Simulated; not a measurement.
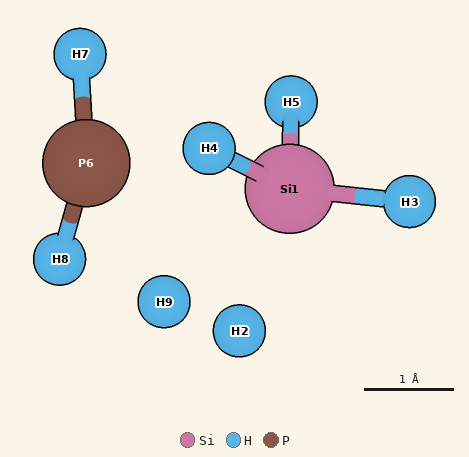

The starting structure (ball-and-stick view, seen at a tilt; atoms are numbered from 1 in the order of the input).

SiPH$_{7}$: geometry relaxation

SiPH$_{7}$, computed with RKS PBE-D4/cc-pVDZ.

The input holds or restrains some coordinates. It belongs to a series of runs on one base structure; here: pulled along the bonds that form and break, towards end A. Figures and captions count atoms from 1; the log counts them from 0 in places.

**Input file**
```yaml
crystal:
  periodic: [false, false, false]
  atoms:
    - { symbol: Si, position_ang: [0.0, 0.0, 0.0] }
    - { symbol: H, position_ang: [0.0, 0.0, 1.81] }
    - { symbol: H, position_ang: [1.3768, 0.0, -0.4862] }
    - { symbol: H, position_ang: [-0.6877, 1.1914, -0.4862] }
    - { symbol: H, position_ang: [-0.6877, -1.1914, -0.4862] }
    - { symbol: P, position_ang: [-2.3535, 0.0, 0.782] }
    - { symbol: H, position_ang: [-3.1199, -0.8853, -0.0213] }
    - { symbol: H, position_ang: [-2.4033, -0.4268, 2.1354] }
    - { symbol: H, position_ang: [-0.9491, 0.0, 1.8858] }
basis:
  gaussian: { orbitals: cc-pVDZ }
hamiltonian:
  xc: pbe
  dispersion: d4
relax:
  f_tol: 0.15
  max_steps: 25
  restrain:
    - { distance: [0, 5], at: 3.38, k: 30.0 }
    - { distance: [8, 1], at: 1.86, k: 30.0 }
    - { distance: [0, 1], at: 1.46, k: 30.0 }
    - { distance: [8, 5], at: 1.42, k: 30.0 }
```

Launched with:
```bash
dft run input.yaml --threads 1 --pin off --max-ram 2048MiB --backend cpu --events-out ev --progress --plain --runs-dir out
```

**What the program printed**
```
The last accepted step is kept in [file] (removed where the run ends without a failure and the disk answers)
Engine: dft, aarch64-unknown-linux-gnu
Functional definition: PBE
  parameter kappa = 0.804
  parameter beta = 0.06672455060314922
  exchange = pbe_x(kappa = kappa, mu = beta*pi^2/3)
  correlation = pbe_c(beta = beta)
906 factors; their error is unknown
mean field evaluation 1: about -17263.5784 eV, gradient 2.1e1 eV
mean field evaluation 2: about -17248.3239 eV, gradient 5.4e1 eV
mean field evaluation 4: about -17265.3200 eV, gradient 3.1e0 eV
mean field evaluation 8: about -17265.3547 eV, gradient 1.5e-1 eV
mean field evaluation 16: about -17265.3328 eV, gradient 1.2e-4 eV
mean field -17265.33278041 eV, -634.4892768174 hartree, gradient 2.1e-5 eV, S^2 0.000000; 1 other end points of the search recorded, 0 dependent functions left out
the calculation of the forces begins
reference -17265.33281452 eV, -634.4892780706 hartree; 18, 18 occupied and 53, 53 virtual orbitals, 906 factors
relax step   1: F+E_penalty+E_count = -17265.50260082 eV  Δ(F+E_penalty+E_count) = +0.000e0 eV  max|allowed force component| = 2.689e0 eV/Å  E_restraint = 28.36282736 eV  max|allowed force component, restraints' pulls added| = 3.590e1 eV/Å  Δτ_max = 0.0000 Å  (44 SCF iters, accepted)
  distance Si 0 - P 5 = 2.4800 Å
  distance H 8 - H 1 = 0.9521 Å
  distance Si 0 - H 1 = 1.8100 Å
  distance H 8 - P 5 = 1.7863 Å
these checks for a lower state are left out or cut short: starts, cluster_reference, orbital_swaps, neighbouring_geometries, increment
906 factors; their error is unknown
mean field -17266.34447444 eV, -634.5264558871 hartree, gradient 2.6e-5 eV, S^2 0.000000; 0 other end points of the search recorded, 0 dependent functions left out
the calculation of the forces begins
reference -17266.34450870 eV, -634.5264571460 hartree; 18, 18 occupied and 53, 53 virtual orbitals, 906 factors
relax step   2: F+E_penalty+E_count = -17266.50823507 eV  Δ(F+E_penalty+E_count) = -1.006e0 eV  max|allowed force component| = 3.353e0 eV/Å  E_restraint = 12.75405244 eV  max|allowed force component, restraints' pulls added| = 2.333e1 eV/Å  Δτ_max = 0.1922 Å  (31 SCF iters, accepted)
  distance Si 0 - P 5 = 2.7443 Å
  distance H 8 - H 1 = 1.2902 Å
  distance Si 0 - H 1 = 1.7073 Å
  distance H 8 - P 5 = 1.6656 Å
these checks for a lower state are left out or cut short: starts, cluster_reference, orbital_swaps, neighbouring_geometries, increment
906 factors; their error is unknown
mean field evaluation 32: about -17266.7756 eV, gradient 8.0e0 eV
mean field -17267.23625429 eV, -634.5592281919 hartree, gradient 2.5e-5 eV, S^2 0.000000; 0 other end points of the search recorded, 0 dependent functions left out
the calculation of the forces begins
reference -17267.23628914 eV, -634.5592294729 hartree; 18, 18 occupied and 53, 53 virtual orbitals, 906 factors
relax step   3: F+E_penalty+E_count = -17267.39371018 eV  Δ(F+E_penalty+E_count) = -8.855e-1 eV  max|allowed force component| = 4.710e0 eV/Å  E_restraint = 3.23164776 eV  max|allowed force component, restraints' pulls added| = 9.935e0 eV/Å  Δτ_max = 0.1980 Å  (30 SCF iters, accepted)
  distance Si 0 - P 5 = 3.0191 Å
  distance H 8 - H 1 = 1.6176 Å
  distance Si 0 - H 1 = 1.5672 Å
  distance H 8 - P 5 = 1.5421 Å
these checks for a lower state are left out or cut short: starts, cluster_reference, orbital_swaps, neighbouring_geometries, increment
906 factors; their error is unknown
mean field -17268.48693849 eV, -634.6051899888 hartree, gradient 7.5e-6 eV, S^2 0.000000; 0 other end points of the search recorded, 0 dependent functions left out
the calculation of the forces begins
reference -17268.48697394 eV, -634.6051912915 hartree; 18, 18 occupied and 53, 53 virtual orbitals, 906 factors
relax step   4: F+E_penalty+E_count = -17268.63888497 eV  Δ(F+E_penalty+E_count) = -1.245e0 eV  max|allowed force component| = 3.147e0 eV/Å  E_restraint = 0.43927118 eV  max|allowed force component, restraints' pulls added| = 3.106e0 eV/Å  Δτ_max = 0.1947 Å  (25 SCF iters, accepted)
  distance Si 0 - P 5 = 3.2388 Å
  distance H 8 - H 1 = 1.8051 Å
  distance Si 0 - H 1 = 1.4962 Å
  distance H 8 - P 5 = 1.4908 Å
these checks for a lower state are left out or cut short: starts, cluster_reference, orbital_swaps, neighbouring_geometries, increment
906 factors; their error is unknown
mean field -17269.50606043 eV, -634.6426420292 hartree, gradient 6.5e-6 eV, S^2 0.000000; 0 other end points of the search recorded, 0 dependent functions left out
the calculation of the forces begins
reference -17269.50609594 eV, -634.6426433340 hartree; 18, 18 occupied and 53, 53 virtual orbitals, 906 factors
relax step   5: F+E_penalty+E_count = -17269.65416377 eV  Δ(F+E_penalty+E_count) = -1.015e0 eV  max|allowed force component| = 1.239e0 eV/Å  E_restraint = 0.06824411 eV  max|allowed force component, restraints' pulls added| = 1.869e0 eV/Å  Δτ_max = 0.1949 Å  (25 SCF iters, accepted)
  distance Si 0 - P 5 = 3.3516 Å
  distance H 8 - H 1 = 1.8553 Å
  distance Si 0 - H 1 = 1.4873 Å
  distance H 8 - P 5 = 1.4745 Å
these checks for a lower state are left out or cut short: starts, cluster_reference, orbital_swaps, neighbouring_geometries, increment
906 factors; their error is unknown
mean field -17269.94887755 eV, -634.6589152582 hartree, gradient 8.6e-5 eV, S^2 0.000000; 0 other end points of the search recorded, 0 dependent functions left out
the calculation of the forces begins
reference -17269.94891286 eV, -634.6589165559 hartree; 18, 18 occupied and 53, 53 virtual orbitals, 906 factors
relax step   6: F+E_penalty+E_count = -17270.09500202 eV  Δ(F+E_penalty+E_count) = -4.408e-1 eV  max|allowed force component| = 6.609e-1 eV/Å  E_restraint = 0.02153701 eV  max|allowed force component, restraints' pulls added| = 9.487e-1 eV/Å  Δτ_max = 0.1948 Å  (21 SCF iters, accepted)
  distance Si 0 - P 5 = 3.3825 Å
  distance H 8 - H 1 = 1.8668 Å
  distance Si 0 - H 1 = 1.4808 Å
  distance H 8 - P 5 = 1.4508 Å
these checks for a lower state are left out or cut short: starts, cluster_reference, orbital_swaps, neighbouring_geometries, increment
906 factors; their error is unknown
mean field evaluation 64: about -17270.0848 eV, gradient 1.9e-5 eV
mean field -17270.08484102 eV, -634.6639118234 hartree, gradient 1.9e-5 eV, S^2 0.000000; 0 other end points of the search recorded, 0 dependent functions left out
the calculation of the forces begins
reference -17270.08487643 eV, -634.6639131247 hartree; 18, 18 occupied and 53, 53 virtual orbitals, 906 factors
relax step   7: F+E_penalty+E_count = -17270.22939298 eV  Δ(F+E_penalty+E_count) = -1.344e-1 eV  max|allowed force component| = 7.687e-1 eV/Å  E_restraint = 0.01210289 eV  max|allowed force component, restraints' pulls added| = 3.917e-1 eV/Å  Δτ_max = 0.1981 Å  (22 SCF iters, accepted)
  distance Si 0 - P 5 = 3.3981 Å
  distance H 8 - H 1 = 1.8642 Å
  distance Si 0 - H 1 = 1.4790 Å
  distance H 8 - P 5 = 1.4300 Å
these checks for a lower state are left out or cut short: starts, cluster_reference, orbital_swaps, neighbouring_geometries, increment
906 factors; their error is unknown
mean field -17270.11798696 eV, -634.6651299144 hartree, gradient 2.0e-5 eV, S^2 0.000000; 0 other end points of the search recorded, 0 dependent functions left out
the calculation of the forces begins
reference -17270.11802252 eV, -634.6651312211 hartree; 18, 18 occupied and 53, 53 virtual orbitals, 906 factors
relax step   8: F+E_penalty+E_count = -17270.26320004 eV  Δ(F+E_penalty+E_count) = -3.381e-2 eV  max|allowed force component| = 6.863e-1 eV/Å  E_restraint = 0.01101757 eV  max|allowed force component, restraints' pulls added| = 1.472e-1 eV/Å  Δτ_max = 0.2000 Å  (22 SCF iters, accepted)
```

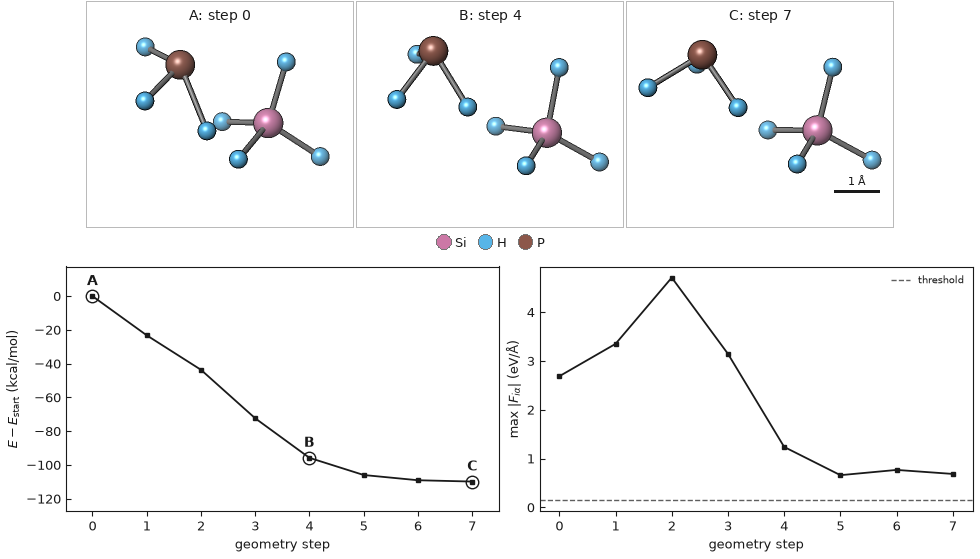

Frames of the restrained relaxation (ball-and-stick view, seen at a tilt) above the curves, on which the letters mark them (the first geometry is step 0 here and step 1 in the log).

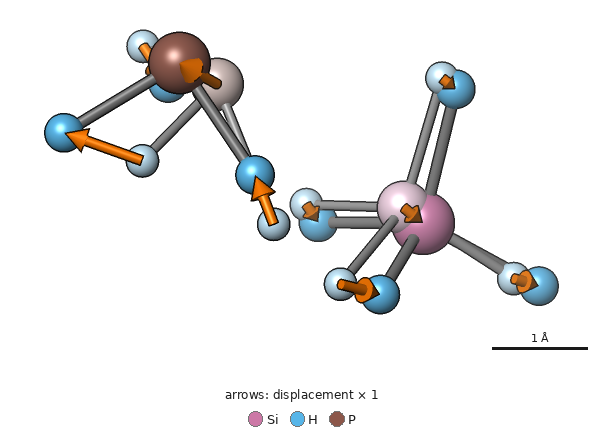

Start (faint) and end (solid) with the displacements as orange arrows, at true length (ball-and-stick view, seen at a tilt). The two geometries are laid on each other by the best rigid fit. The largest move after the best rigid fit is that of H8, 0.88 Å. By element the largest moves are H 0.88 Å, P 0.74 Å, Si 0.28 Å. Among the contacts that change: P6–H9 1.786 → 1.430 Å, Si1–H2 1.810 → 1.476 Å, Si1–H3 1.460 → 1.510 Å, Si1–H4 1.459 → 1.505 Å. Among the angles that change: H7–P6–H9 140.7° → 91.8°, H8–P6–H9 55.8° → 91.6°, H7–P6–H8 109.4° → 92.4°. Over 7 geometry steps the energy falls by 109.8 kcal/mol. Largest force component: 2.7 eV/Å at the start, 0.69 eV/Å at the end. (Atoms are counted from 1 in the order of the input.)

```
  distance Si 0 - P 5 = 3.3964 Å
  distance H 8 - H 1 = 1.8704 Å
  distance Si 0 - H 1 = 1.4759 Å
  distance H 8 - P 5 = 1.4302 Å
906 factors; their error is unknown
mean field -17270.11798696 eV, -634.6651299144 hartree, gradient 2.0e-5 eV, S^2 0.000000; 1 other end points of the search recorded, 0 dependent functions left out
the calculation of the forces begins
reference -17270.11802252 eV, -634.6651312211 hartree; 18, 18 occupied and 53, 53 virtual orbitals, 906 factors
Total energy: -17270.26323560 eV, -634.6704677033 hartree
Atom 0 at     0.267442    -0.014854    -0.069108 Å, force     0.375223    -0.059906    -0.686271 eV/Å
Atom 1 at     0.389941     0.000512     1.401634 Å, force     0.279562     0.003897     0.478469 eV/Å
Atom 2 at     1.640198     0.011339    -0.697964 Å, force     0.005070     0.013530    -0.017819 eV/Å
Atom 3 at    -0.510020     1.192022    -0.520109 Å, force    -0.018874     0.012004    -0.007459 eV/Å
Atom 4 at    -0.443487    -1.271571    -0.488190 Å, force     0.042045    -0.025245    -0.034359 eV/Å
Atom 5 at    -2.838621     0.209907     1.286334 Å, force    -0.610712    -0.015063    -0.029840 eV/Å
Atom 6 at    -2.669667    -0.813495     0.272987 Å, force    -0.081043     0.075195     0.103719 eV/Å
Atom 7 at    -3.201768    -0.762309     2.293799 Å, force    -0.044563    -0.020895    -0.006605 eV/Å
Atom 8 at    -1.458418     0.136348     1.653918 Å, force     0.053292     0.016483     0.200165 eV/Å
Dipole moment:     0.078649    -0.132613     0.040050 e Å
```

**Trajectory as extended XYZ (Å, eV, eV/Å), 8 frames, from step=1 to step=8**
```
9
Properties=species:S:1:pos:R:3:forces:R:3 step=1 energy=-17265.50260
Si    0.0000    0.0000    0.0000   -0.5077   0.1602   0.9233
H     0.0000    0.0000    1.8100    1.6493   0.1441  -0.5263
H     1.3768    0.0000   -0.4862    1.6548   0.1625  -0.0475
H    -0.6877    1.1914   -0.4862    0.5174   1.0366  -0.4373
H    -0.6877   -1.1914   -0.4862    0.4358  -1.1548  -0.1002
P    -2.3535    0.0000    0.7820   -2.6889   2.4861   0.8088
H    -3.1199   -0.8853   -0.0213    0.1248  -1.1879   0.2700
H    -2.4033   -0.4268    2.1354   -1.0698  -0.4953   0.8903
H    -0.9491    0.0000    1.8858   -0.1158  -1.1515  -1.7812
9
Properties=species:S:1:pos:R:3:forces:R:3 step=2 energy=-17266.50824
Si    0.1214    0.0014    0.0188   -1.7887   0.2814   1.8674
H     0.1503    0.0013    1.7259    0.8169   0.0050  -1.7580
H     1.4118    0.0017   -0.4930    2.7328  -0.0004  -1.1600
H    -0.6737    1.1908   -0.4851    0.6928   0.1044   0.1796
H    -0.6743   -1.1914   -0.4817    0.5253  -0.1519   0.4321
P    -2.4881    0.0293    0.8678   -1.5024   3.3526   0.6572
H    -3.1204   -0.8972   -0.0171    0.7374  -1.4482   0.3405
H    -2.4164   -0.4371    2.1596   -1.8972  -1.2903   1.8770
H    -1.1350   -0.0109    1.8382   -0.3169  -0.8525  -2.4360
9
Properties=species:S:1:pos:R:3:forces:R:3 step=3 energy=-17267.39371
Si    0.2545    0.0018    0.0526   -4.7102   0.1203   1.1142
H     0.2843    0.0042    1.6195    0.4970  -0.0171  -0.9149
H     1.4651   -0.0008   -0.5261    3.7401  -0.0385  -1.7255
H    -0.6607    1.1795   -0.4732    1.1245  -0.4508   0.4389
H    -0.6654   -1.1797   -0.4676    1.0973   0.4486   0.5372
P    -2.6243    0.0832    0.9587   -1.2248   2.8397  -0.3131
H    -3.0965   -0.9167   -0.0070    1.1544  -0.7456   0.7620
H    -2.4565   -0.4647    2.1935   -2.0639  -1.8836   2.3452
H    -1.3249   -0.0189    1.7828    0.3855  -0.2730  -2.2441
9
Properties=species:S:1:pos:R:3:forces:R:3 step=4 energy=-17268.63889
Si    0.2969   -0.0062    0.0491   -3.1473   0.1629  -0.3713
H     0.3660    0.0054    1.5436    0.3070  -0.0220   0.1272
H     1.5566   -0.0027   -0.5732    2.0044  -0.0363  -0.9266
H    -0.6179    1.1630   -0.4567    0.9555  -0.3264   0.3475
H    -0.6213   -1.1656   -0.4529    0.9263   0.2397   0.3772
P    -2.7768    0.1535    1.0571   -0.6716   1.1087  -0.3900
H    -3.0429   -0.9244    0.0333    0.9360   0.2074   1.1521
H    -2.5515   -0.5312    2.2486   -1.7598  -1.5856   1.4669
H    -1.4336   -0.0040    1.6844    0.4495   0.2518  -1.7829
9
Properties=species:S:1:pos:R:3:forces:R:3 step=5 energy=-17269.65416
Si    0.2873   -0.0058    0.0193   -1.0253   0.0762  -0.5485
H     0.4027    0.0003    1.5022    0.2306  -0.0083   0.3109
H     1.6157   -0.0038   -0.6053    0.7040  -0.0245  -0.3546
H    -0.5600    1.1703   -0.4449    0.4596   0.0288   0.0910
H    -0.5617   -1.1791   -0.4380    0.4531  -0.0747   0.1082
P    -2.8637    0.1971    1.1431    0.1219  -0.2961   0.0228
H    -2.9818   -0.9087    0.1155    0.4555   0.6032   1.0266
H    -2.7114   -0.6293    2.3016   -1.2395  -0.7092   0.4119
H    -1.4515    0.0469    1.5398   -0.1599   0.4047  -1.0684
9
Properties=species:S:1:pos:R:3:forces:R:3 step=6 energy=-17270.09500
Si    0.2805   -0.0033   -0.0047   -0.0541  -0.0267  -0.6609
H     0.4181   -0.0005    1.4697    0.2212   0.0020   0.4328
H     1.6432   -0.0063   -0.6269    0.1948  -0.0040  -0.1464
H    -0.5135    1.1984   -0.4508    0.1997   0.0786  -0.0100
H    -0.5130   -1.2092   -0.4395    0.2210  -0.0752   0.0075
P    -2.8721    0.1994    1.2040   -0.1685  -0.5152   0.2702
H    -2.9384   -0.8869    0.1938    0.2285   0.4388   0.5971
H    -2.8838   -0.7128    2.3367   -0.6002  -0.0749  -0.1174
H    -1.4454    0.1091    1.4510   -0.2423   0.1766  -0.3730
9
Properties=species:S:1:pos:R:3:forces:R:3 step=7 energy=-17270.22939
Si    0.2751   -0.0004   -0.0392    0.4687  -0.0728  -0.6873
H     0.4113    0.0089    1.4335    0.2326   0.0019   0.4487
H     1.6555   -0.0042   -0.6563   -0.0061   0.0118  -0.0331
H    -0.4643    1.2293   -0.4907   -0.0109   0.0098  -0.0189
H    -0.4549   -1.2436   -0.4697    0.0373   0.0048  -0.0167
P    -2.8596    0.1974    1.2576   -0.7687  -0.3444   0.4337
H    -2.8633   -0.8624    0.2640    0.0690   0.1154   0.1325
H    -3.0754   -0.7597    2.3549   -0.0600   0.2892  -0.3450
H    -1.4489    0.1227    1.4792    0.0382  -0.0156   0.0863
9
Properties=species:S:1:pos:R:3:forces:R:3 step=8 energy=-17270.26320
Si    0.2674   -0.0149   -0.0691    0.3752  -0.0599  -0.6863
H     0.3899    0.0005    1.4016    0.2796   0.0039   0.4785
H     1.6402    0.0113   -0.6980    0.0051   0.0135  -0.0178
H    -0.5100    1.1920   -0.5201   -0.0189   0.0120  -0.0075
H    -0.4435   -1.2716   -0.4882    0.0420  -0.0252  -0.0344
P    -2.8386    0.2099    1.2863   -0.6107  -0.0151  -0.0298
H    -2.6697   -0.8135    0.2730   -0.0810   0.0752   0.1037
H    -3.2018   -0.7623    2.2938   -0.0446  -0.0209  -0.0066
H    -1.4584    0.1363    1.6539    0.0533   0.0165   0.2002
```

**Summary**

```csv
quantity,value
outcome,converged under the restraints of the input
total energy,−17270.2632 eV
mean-field energy,−17270.1180 eV
"largest force (length of the vector) at the end, held atoms and coordinates included",0.784 eV/Å
hardware,"1 thread of Arm Neoverse V1, 24 GiB of memory available, shared host"
wall time,16 s
peak memory,0.11 GiB
```
